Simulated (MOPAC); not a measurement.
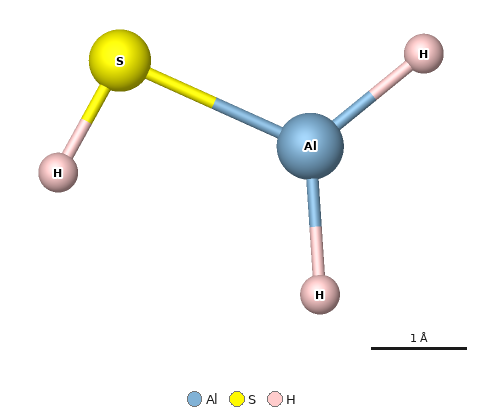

Figure 1. The input geometry (ball-and-stick view, seen on its broad side). Sticks mark near contacts.

**Geometry relaxation, with input and output: AlH3S**

- system: AlH3S
- method: MNDO, closed shell (MOPAC 23.2.5)

The atoms were displaced at random from an optimised geometry.

Input (mol.mop)
```
MNDO GRADIENTS CYCLES=300 DISP BONDS GNORM=0.02 AUX(PRECISION=6) T=10M THREADS=1
AlH3S charge 0

Al    -0.642880    -0.083215    -0.191677
S      1.120674    -0.338717     1.096147
H     -1.977675    -0.658187     0.342268
H     -0.457289     0.699822    -1.538705
H      1.966609     0.289863     0.250874
```

Run on 1 thread of Arm Neoverse N1, 16 GiB of memory available, shared host.

Launch command:
```bash
mopac mol.mop
```

Log
```
MOPAC v23.2.5
MNDO CALCULATION RESULTS

 *  MNDO       - The MNDO Hamiltonian to be used
 *  THREADS=1  - MULTI-THREADING NOT USED
 *  CYCLES=    - DO A MAXIMUM OF 300 STEPS
 *  GNORM      - EXIT WHEN GRADIENT NORM DROPS BELOW 0.020
 *  AUX        - OUTPUT AUXILIARY INFORMATION
 *  GRADIENTS  - ALL GRADIENTS TO BE PRINTED
 *  DISP       - PRINT DISPERSION AND HYDROGEN BOND ENERGIES
 *  BONDS      - FINAL BOND-ORDER MATRIX TO BE PRINTED
MNDO GRADIENTS CYCLES=300 DISP BONDS GNORM=0.02 AUX(PRECISION=6) T=10M THREADS=1
 AlH3S charge 0

   ATOM   CHEMICAL          X               Y               Z
  NUMBER   SYMBOL      (ANGSTROMS)     (ANGSTROMS)     (ANGSTROMS)

     1      Al         -0.64288000  *  -0.08321500  *  -0.19167700  *
     2       S          1.12067400  *  -0.33871700  *   1.09614700  *
     3       H         -1.97767500  *  -0.65818700  *   0.34226800  *
     4       H         -0.45728900  *   0.69982200  *  -1.53870500  *
     5       H          1.96660900  *   0.28986300  *   0.25087400  *

          CARTESIAN COORDINATES

    NO.       ATOM           X           Y           Z

     1        Al         -0.6429     -0.0832     -0.1917
     2         S          1.1207     -0.3387      1.0961
     3         H         -1.9777     -0.6582      0.3423
     4         H         -0.4573      0.6998     -1.5387
     5         H          1.9666      0.2899      0.2509

           Empirical Formula: H3 Al S  =     5 atoms

      MOLECULAR POINT GROUP   :   Cs

      RHF CALCULATION, NO. OF DOUBLY OCCUPIED LEVELS = 6

          Geometry optimization using EF

          DIAGONAL MATRIX USED AS START HESSIAN
```

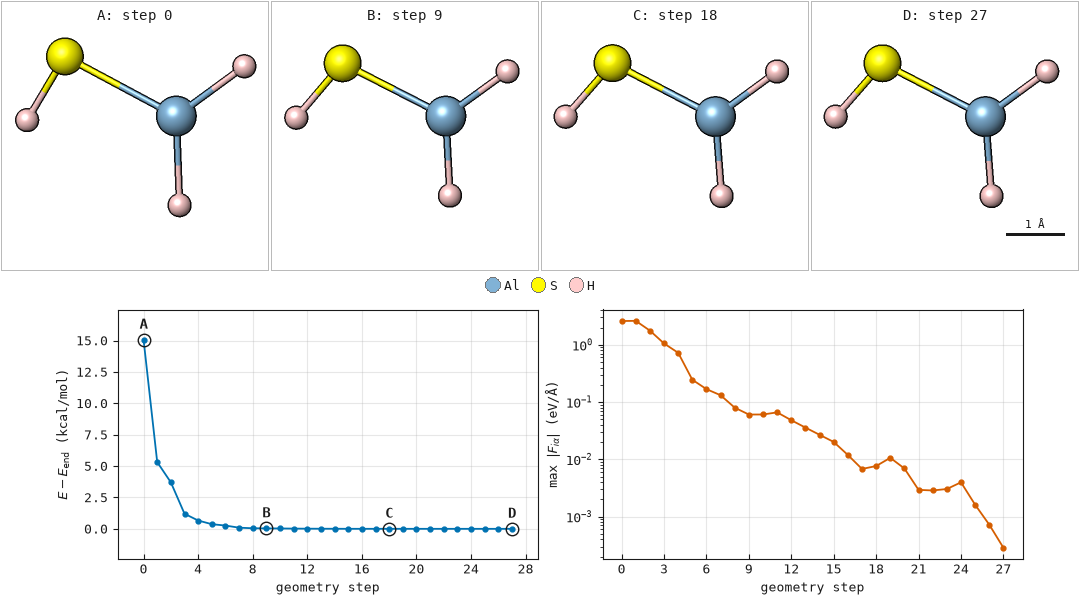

Figure 2. Frames of the relaxation (ball-and-stick view, seen at a tilt) above the curves, on which the letters mark them (steps are counted from 0).

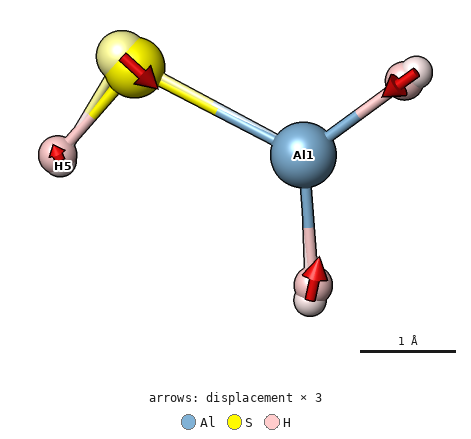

Figure 3. Start (faint) and end (solid) with the displacements as red arrows, magnified 3 times (ball-and-stick view, seen at a tilt). The two geometries are laid on each other by the best rigid fit. The largest move after the best rigid fit is that of S2, 0.18 Å. Largest moves by element: S 0.18 Å, H 0.17 Å, Al 0.02 Å. Distances before and after: Al1–S2 2.199 → 2.024 Å, Al1–H4 1.569 → 1.402 Å, Al1–H3 1.548 → 1.399 Å, S2–H5 1.351 → 1.297 Å. Among the angles that change: Al1–S2–H5 94.7° → 105.7°, H3–Al1–H4 125.7° → 123.7°. Over 27 geometry steps the energy falls by 15.1 kcal/mol. The largest force component goes from 2.6 to 0.00029 eV/Å. (Atoms are counted from 1 in the order of the input.)

```
 CYCLE:     1 TIME:   0.004 TIME LEFT: 10.00M  GRAD.:   103.384 HEAT:  21.56235
 CYCLE:     2 TIME:   0.000 TIME LEFT: 10.00M  GRAD.:    90.913 HEAT:  11.81539
 CYCLE:     3 TIME:   0.004 TIME LEFT: 10.00M  GRAD.:    72.058 HEAT:  10.20012
 CYCLE:     4 TIME:   0.000 TIME LEFT: 10.00M  GRAD.:    34.314 HEAT:  7.700577
 CYCLE:     5 TIME:   0.004 TIME LEFT: 10.00M  GRAD.:    21.399 HEAT:  7.160117
 CYCLE:     6 TIME:   0.000 TIME LEFT: 10.00M  GRAD.:     8.910 HEAT:  6.868377
 CYCLE:     7 TIME:   0.004 TIME LEFT: 10.00M  GRAD.:     6.563 HEAT:  6.758702
 CYCLE:     8 TIME:   0.000 TIME LEFT: 10.00M  GRAD.:     6.066 HEAT:  6.589162
 CYCLE:     9 TIME:   0.004 TIME LEFT: 10.00M  GRAD.:     3.387 HEAT:  6.543260
 CYCLE:    10 TIME:   0.004 TIME LEFT: 10.00M  GRAD.:     2.134 HEAT:  6.532346
 CYCLE:    11 TIME:   0.000 TIME LEFT: 10.00M  GRAD.:     2.218 HEAT:  6.526379
 CYCLE:    12 TIME:   0.004 TIME LEFT: 10.00M  GRAD.:     2.466 HEAT:  6.515781
 CYCLE:    13 TIME:   0.000 TIME LEFT: 10.00M  GRAD.:     1.927 HEAT:  6.509530
 CYCLE:    14 TIME:   0.004 TIME LEFT: 10.00M  GRAD.:     1.219 HEAT:  6.505152
 CYCLE:    15 TIME:   0.000 TIME LEFT: 10.00M  GRAD.:     1.088 HEAT:  6.503244
 CYCLE:    16 TIME:   0.004 TIME LEFT: 10.00M  GRAD.:     0.854 HEAT:  6.499639
 CYCLE:    17 TIME:   0.000 TIME LEFT: 10.00M  GRAD.:     0.431 HEAT:  6.498876
 CYCLE:    18 TIME:   0.004 TIME LEFT: 10.00M  GRAD.:     0.294 HEAT:  6.498681
 CYCLE:    19 TIME:   0.000 TIME LEFT: 10.00M  GRAD.:     0.320 HEAT:  6.498453
 CYCLE:    20 TIME:   0.004 TIME LEFT: 10.00M  GRAD.:     0.360 HEAT:  6.498216
 CYCLE:    21 TIME:   0.000 TIME LEFT: 10.00M  GRAD.:     0.249 HEAT:  6.497961
 CYCLE:    22 TIME:   0.004 TIME LEFT: 10.00M  GRAD.:     0.143 HEAT:  6.497902
 CYCLE:    23 TIME:   0.000 TIME LEFT: 10.00M  GRAD.:     0.124 HEAT:  6.497859
 CYCLE:    24 TIME:   0.004 TIME LEFT: 10.00M  GRAD.:     0.142 HEAT:  6.497836
 CYCLE:    25 TIME:   0.000 TIME LEFT: 10.00M  GRAD.:     0.132 HEAT:  6.497798
 CYCLE:    26 TIME:   0.004 TIME LEFT: 10.00M  GRAD.:     0.056 HEAT:  6.497784
 CYCLE:    27 TIME:   0.000 TIME LEFT: 10.00M  GRAD.:     0.028 HEAT:  6.497780
 CYCLE:    28 TIME:   0.004 TIME LEFT: 10.00M  GRAD.:     0.011 HEAT:  6.497781

     GRADIENT =  0.01101 IS LESS THAN CUTOFF =  0.02000

 -------------------------------------------------------------------------------
 MNDO GRADIENTS CYCLES=300 DISP BONDS GNORM=0.02 AUX(PRECISION=6) T=10M THREADS=1
 AlH3S charge 0

     GEOMETRY OPTIMISED USING EIGENVECTOR FOLLOWING (EF).
     SCF FIELD WAS ACHIEVED

                              MNDO CALCULATION

          FINAL HEAT OF FORMATION =          6.49778 KCAL/MOL =      27.18671 KJ/MOL

          TOTAL ENERGY            =      -7357.19056 KCAL/MOL = ELECTRONIC ENERGY + CORE-CORE REPULSION
          ENERGY OF ATOMS         =       7363.68834 KCAL/MOL
                              SUM =          6.49778 KCAL/MOL
          DISPERSION ENERGY       =          0.00000 KCAL/MOL
                              SUM =          6.49778 KCAL/MOL = FINAL HEAT OF FORMATION

          TOTAL ENERGY            =       -319.03798 EV
          ELECTRONIC ENERGY       =       -610.06866 EV
          CORE-CORE REPULSION     =        291.03068 EV
          COSMO AREA              =         98.01 SQUARE ANGSTROMS
          COSMO VOLUME            =         85.01 CUBIC ANGSTROMS

          GRADIENT NORM           =          0.01101          =       0.00492 PER ATOM
          IONIZATION POTENTIAL    =         10.246969 EV
          HOMO LUMO ENERGIES (EV) =        -10.247 -0.214
          NO. OF FILLED LEVELS    =          6
          MOLECULAR WEIGHT        =         62.0652         POINT GROUP:  Cs

          MOLECULAR DIMENSIONS (Angstroms)

            Atom       Atom       Distance
            H     5    H     3     3.91414
            H     4    S     2     2.66553
            H     3   Al     1     0.00019

          SCF CALCULATIONS        =         29

          WALL-CLOCK TIME         =      0.070 SECONDS
          COMPUTATION TIME        =      0.035 SECONDS

       FINAL  POINT  AND  DERIVATIVES

   PARAMETER     ATOM    TYPE            VALUE        GRADIENT
      1          1 Al    CARTESIAN X    -0.596935      0.001086  KCAL/ANGSTROM
      2          1 Al    CARTESIAN Y    -0.085325      0.001952  KCAL/ANGSTROM
      3          1 Al    CARTESIAN Z    -0.151500     -0.000945  KCAL/ANGSTROM
      4          2  S    CARTESIAN X     1.041367     -0.000998  KCAL/ANGSTROM
      5          2  S    CARTESIAN Y    -0.317583     -0.006601  KCAL/ANGSTROM
      6          2  S    CARTESIAN Z     1.013411     -0.000198  KCAL/ANGSTROM
      7          3  H    CARTESIAN X    -1.803810      0.000884  KCAL/ANGSTROM
      8          3  H    CARTESIAN Y    -0.614993     -0.003508  KCAL/ANGSTROM
      9          3  H    CARTESIAN Z     0.319021     -0.003162  KCAL/ANGSTROM
     10          4  H    CARTESIAN X    -0.468411     -0.000118  KCAL/ANGSTROM
     11          4  H    CARTESIAN Y     0.589082      0.005520  KCAL/ANGSTROM
     12          4  H    CARTESIAN Z    -1.373885      0.002426  KCAL/ANGSTROM
     13          5  H    CARTESIAN X     2.013435     -0.000855  KCAL/ANGSTROM
     14          5  H    CARTESIAN Y     0.249130      0.002637  KCAL/ANGSTROM
     15          5  H    CARTESIAN Z     0.368052      0.001879  KCAL/ANGSTROM

   ATOM   CHEMICAL          X               Y               Z
  NUMBER   SYMBOL      (ANGSTROMS)     (ANGSTROMS)     (ANGSTROMS)

     1      Al         -0.59693509  *  -0.08532478  *  -0.15150038  *
     2       S          1.04136656  *  -0.31758271  *   1.01341118  *
     3       H         -1.80380962  *  -0.61499312  *   0.31902106  *
     4       H         -0.46841101  *   0.58908170  *  -1.37388523  *
     5       H          2.01343537  *   0.24912967  *   0.36805167  *

                             CARTESIAN COORDINATES

   1   Al       -0.596935094    -0.085324781    -0.151500380
   2    S        1.041366562    -0.317582712     1.013411184
   3    H       -1.803809624    -0.614993121     0.319021065
   4    H       -0.468411012     0.589081698    -1.373885228
   5    H        2.013435370     0.249129665     0.368051667

           Empirical Formula: H3 Al S  =     5 atoms

      MOLECULAR POINT GROUP   :   Cs

                  EIGENVALUES
 -22.24108 -15.37943 -13.81382 -12.03973 -10.92763 -10.24697  -0.21380   0.37314
   2.03815   2.54645   3.47278

              NET ATOMIC CHARGES AND DIPOLE CONTRIBUTIONS

  ATOM NO.   TYPE          CHARGE      No. of ELECS.   s-Pop       p-Pop
    1         Al           0.638479        2.3615     0.99200     1.36952
    2          S          -0.192855        6.1929     1.81483     4.37802
    3          H          -0.212396        1.2124     1.21240
    4          H          -0.235750        1.2358     1.23575
    5          H           0.002523        0.9975     0.99748
 DIPOLE           X         Y         Z       TOTAL
 POINT-CHG.    -0.400    -0.004    -0.169     0.434
 HYBRID         0.383     0.736    -1.227     1.482
 SUM           -0.018     0.732    -1.396     1.577

          ATOMIC ORBITAL ELECTRON POPULATIONS

     Atom    s        px        py        pz
    1 Al   0.99200   0.59607   0.26204   0.51141
    2  S   1.81483   1.17402   1.70681   1.49719
    3  H   1.21240
    4  H   1.23575
    5  H   0.99748

          BONDING CONTRIBUTION OF EACH M.O.

  1.1144  1.8525  1.5554  1.8942  1.0817  0.5011 -0.5011 -2.1549 -1.9362 -1.6969
 -1.7102

            (VALENCIES)   BOND ORDERS

     1 Al     (2.953)     2  S 1.124     3  H 0.921     4  H 0.906

     2  S     (2.147)     1 Al 1.124     5  H 0.991     4  H 0.020     3  H 0.013

     3  H     (0.955)     1 Al 0.921     4  H 0.016     2  S 0.013

     4  H     (0.944)     1 Al 0.906     2  S 0.020     3  H 0.016

     5  H     (1.000)     2  S 0.991

 *                    *
 * JOB ENDED NORMALLY *
 *                    *

 TOTAL JOB TIME:             0.07 SECONDS

 == MOPAC DONE ==
```

Trajectory as extended XYZ (Å, eV, eV/Å), 20 of the 28 frames kept, from step=0 to step=27
```
5
Properties=species:S:1:pos:R:3:forces:R:3 step=0 energy=0.93503
Al   -0.6429   -0.0832   -0.1917    0.1885   0.0178   0.3324
S     1.1207   -0.3387    1.0961   -0.8601   1.1142  -2.5968
H    -1.9777   -0.6582    0.3423    1.6909   0.7439  -0.7536
H    -0.4573    0.6998   -1.5387   -0.2625  -1.1068   1.8517
H     1.9666    0.2899    0.2509   -0.7569  -0.7691   1.1662
5
Properties=species:S:1:pos:R:3:forces:R:3 step=1 energy=0.51236
Al   -0.6210   -0.0938   -0.1652   -0.1396  -0.0311   0.2888
S     1.0956   -0.3176    1.0431   -2.6168  -0.8485   0.4056
H    -1.9440   -0.6158    0.2895    1.2495   0.4268  -0.3702
H    -0.4516    0.6409   -1.4233   -0.1080  -0.5196   0.8223
H     1.9552    0.2417    0.3500    1.6148   0.9724  -1.1466
5
Properties=species:S:1:pos:R:3:forces:R:3 step=3 energy=0.33393
Al   -0.5928   -0.1068   -0.1146   -0.3615   0.5142  -1.0541
S     1.0506   -0.3112    1.0121    0.3731   0.0245   0.0845
H    -1.8797   -0.5689    0.1914    0.1410  -0.1077   0.2502
H    -0.4403    0.6066   -1.3647    0.0251  -0.3067   0.5419
H     1.9875    0.2605    0.3031   -0.1777  -0.1242   0.1775
5
Properties=species:S:1:pos:R:3:forces:R:3 step=4 energy=0.31049
Al   -0.6108   -0.0999   -0.1479    0.1484   0.0237   0.2511
S     1.0695   -0.3146    1.0284   -0.7241  -0.0813  -0.2358
H    -1.8840   -0.5827    0.2451    0.3411   0.0224   0.0288
H    -0.4425    0.6079   -1.3515    0.0100  -0.0626   0.0335
H     1.9810    0.2567    0.3164    0.2246   0.0978  -0.0775
5
Properties=species:S:1:pos:R:3:forces:R:3 step=6 energy=0.29308
Al   -0.5987   -0.0999   -0.1384   -0.1402   0.0808  -0.0501
S     1.0518   -0.3135    1.0150   -0.0740  -0.0449   0.0045
H    -1.8604   -0.5815    0.2521    0.1681  -0.0380   0.0867
H    -0.4375    0.5967   -1.3416    0.0198   0.0090  -0.0729
H     1.9894    0.2603    0.3255    0.0263  -0.0068   0.0318
5
Properties=species:S:1:pos:R:3:forces:R:3 step=7 energy=0.28573
Al   -0.5966   -0.0947   -0.1422   -0.1286   0.0767  -0.1005
S     1.0425   -0.3162    1.0093    0.1315  -0.0137   0.0744
H    -1.8316   -0.5932    0.2936    0.0632  -0.0242   0.0291
H    -0.4327    0.5913   -1.3526   -0.0298   0.0005  -0.0489
H     1.9973    0.2659    0.3473   -0.0363  -0.0393   0.0459
5
Properties=species:S:1:pos:R:3:forces:R:3 step=9 energy=0.28327
Al   -0.5999   -0.0894   -0.1484    0.0398   0.0359  -0.0132
S     1.0423   -0.3189    1.0101    0.0059  -0.0055   0.0302
H    -1.8145   -0.6037    0.3197    0.0073  -0.0031  -0.0173
H    -0.4345    0.5881   -1.3656   -0.0605  -0.0135  -0.0064
H     2.0005    0.2678    0.3616    0.0075  -0.0138   0.0067
5
Properties=species:S:1:pos:R:3:forces:R:3 step=10 energy=0.28301
Al   -0.6003   -0.0881   -0.1490    0.0606   0.0206   0.0014
S     1.0429   -0.3194    1.0108   -0.0284  -0.0036   0.0162
H    -1.8129   -0.6058    0.3202    0.0039   0.0007  -0.0172
H    -0.4376    0.5867   -1.3682   -0.0564  -0.0109  -0.0005
H     2.0007    0.2672    0.3626    0.0203  -0.0068   0.0001
5
Properties=species:S:1:pos:R:3:forces:R:3 step=11 energy=0.28255
Al   -0.6000   -0.0853   -0.1495    0.0661  -0.0131   0.0128
S     1.0435   -0.3202    1.0121   -0.0606   0.0053  -0.0029
H    -1.8098   -0.6101    0.3193    0.0011   0.0079  -0.0110
H    -0.4464    0.5830   -1.3732   -0.0404  -0.0002   0.0062
H     2.0016    0.2653    0.3642    0.0338   0.0001  -0.0051
5
Properties=species:S:1:pos:R:3:forces:R:3 step=13 energy=0.28209
Al   -0.5969   -0.0830   -0.1492   -0.0111  -0.0358  -0.0156
S     1.0421   -0.3204    1.0127   -0.0004   0.0176   0.0033
H    -1.8056   -0.6134    0.3159   -0.0001   0.0073   0.0071
H    -0.4620    0.5797   -1.3767   -0.0047   0.0184  -0.0011
H     2.0048    0.2607    0.3661    0.0164  -0.0075   0.0063
5
Properties=species:S:1:pos:R:3:forces:R:3 step=14 energy=0.28201
Al   -0.5967   -0.0837   -0.1495   -0.0173  -0.0268  -0.0166
S     1.0418   -0.3201    1.0126    0.0088   0.0154   0.0063
H    -1.8056   -0.6125    0.3167   -0.0002   0.0045   0.0060
H    -0.4627    0.5811   -1.3760   -0.0035   0.0155  -0.0025
H     2.0057    0.2600    0.3666    0.0122  -0.0086   0.0067
5
Properties=species:S:1:pos:R:3:forces:R:3 step=16 energy=0.28182
Al   -0.5963   -0.0858   -0.1516   -0.0119   0.0054  -0.0019
S     1.0414   -0.3189    1.0130    0.0071   0.0054   0.0021
H    -1.8045   -0.6101    0.3211   -0.0019  -0.0056  -0.0009
H    -0.4678    0.5872   -1.3747    0.0016  -0.0001  -0.0005
H     2.0100    0.2561    0.3697    0.0052  -0.0051   0.0012
5
Properties=species:S:1:pos:R:3:forces:R:3 step=17 energy=0.28181
Al   -0.5965   -0.0855   -0.1516   -0.0061   0.0017   0.0010
S     1.0416   -0.3190    1.0131   -0.0007   0.0057  -0.0011
H    -1.8043   -0.6107    0.3209   -0.0019  -0.0043  -0.0005
H    -0.4683    0.5869   -1.3752    0.0020   0.0007   0.0006
H     2.0103    0.2557    0.3698    0.0068  -0.0037   0.0000
5
Properties=species:S:1:pos:R:3:forces:R:3 step=18 energy=0.28180
Al   -0.5967   -0.0853   -0.1518   -0.0002  -0.0006   0.0044
S     1.0417   -0.3188    1.0133   -0.0076   0.0051  -0.0038
H    -1.8041   -0.6115    0.3208   -0.0013  -0.0031  -0.0005
H    -0.4690    0.5870   -1.3755    0.0025   0.0008   0.0015
H     2.0112    0.2547    0.3702    0.0068  -0.0022  -0.0016
5
Properties=species:S:1:pos:R:3:forces:R:3 step=20 energy=0.28178
Al   -0.5972   -0.0852   -0.1517    0.0057  -0.0012   0.0034
S     1.0417   -0.3180    1.0132   -0.0069   0.0016  -0.0015
H    -1.8043   -0.6139    0.3196    0.0019  -0.0002   0.0001
H    -0.4693    0.5880   -1.3748    0.0012   0.0007   0.0008
H     2.0141    0.2510    0.3704   -0.0019  -0.0008  -0.0028
5
Properties=species:S:1:pos:R:3:forces:R:3 step=21 energy=0.28178
Al   -0.5971   -0.0853   -0.1516    0.0028  -0.0006   0.0012
S     1.0416   -0.3180    1.0131   -0.0029   0.0015   0.0004
H    -1.8044   -0.6138    0.3195    0.0019  -0.0003   0.0002
H    -0.4688    0.5880   -1.3745    0.0007   0.0007   0.0002
H     2.0139    0.2510    0.3701   -0.0025  -0.0014  -0.0021
5
Properties=species:S:1:pos:R:3:forces:R:3 step=23 energy=0.28177
Al   -0.5970   -0.0854   -0.1514   -0.0017   0.0005  -0.0018
S     1.0414   -0.3178    1.0131    0.0030   0.0012   0.0026
H    -1.8044   -0.6140    0.3192    0.0014  -0.0004   0.0004
H    -0.4681    0.5883   -1.3741   -0.0002   0.0006  -0.0007
H     2.0135    0.2507    0.3692   -0.0026  -0.0019  -0.0004
5
Properties=species:S:1:pos:R:3:forces:R:3 step=24 energy=0.28177
Al   -0.5969   -0.0854   -0.1514   -0.0028   0.0004  -0.0020
S     1.0413   -0.3176    1.0133    0.0040   0.0003   0.0016
H    -1.8039   -0.6150    0.3189    0.0000   0.0001   0.0002
H    -0.4680    0.5891   -1.3737   -0.0004   0.0000  -0.0006
H     2.0133    0.2492    0.3678   -0.0008  -0.0007   0.0008
5
Properties=species:S:1:pos:R:3:forces:R:3 step=26 energy=0.28177
Al   -0.5969   -0.0853   -0.1515    0.0004  -0.0002   0.0005
S     1.0414   -0.3176    1.0134   -0.0007   0.0003  -0.0003
H    -1.8038   -0.6150    0.3191    0.0000   0.0002   0.0001
H    -0.4685    0.5891   -1.3739    0.0001  -0.0003   0.0000
H     2.0135    0.2491    0.3681    0.0002   0.0000  -0.0003
5
Properties=species:S:1:pos:R:3:forces:R:3 step=27 energy=0.28177
Al   -0.5969   -0.0853   -0.1515    0.0000  -0.0001   0.0000
S     1.0414   -0.3176    1.0134    0.0000   0.0003   0.0000
H    -1.8038   -0.6150    0.3190    0.0000   0.0002   0.0001
H    -0.4684    0.5891   -1.3739    0.0000  -0.0002  -0.0001
H     2.0134    0.2491    0.3681    0.0000  -0.0001  -0.0001
```

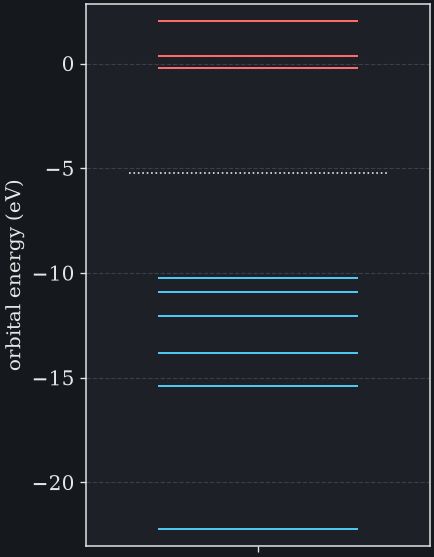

Figure 4. Orbital energies near the frontier; the dotted line parts filled from empty levels, and levels within 0.02 eV of each other stand side by side. Highest filled −10.25 eV, lowest empty −0.21 eV, 10.04 eV apart.

Results in brief

```csv
quantity,value
outcome,converged
total energy,−11.724430 hartree
dispersion energy,0.000000 hartree
heat of formation,6.50 kcal/mol
basis functions,11
largest force,0.000 eV/Å
HOMO,−10.25 eV
LUMO,−0.21 eV
dipole moment,1.58 D
peak memory,0.071 GiB
```

MOPAC's energies along a path are heats of formation.
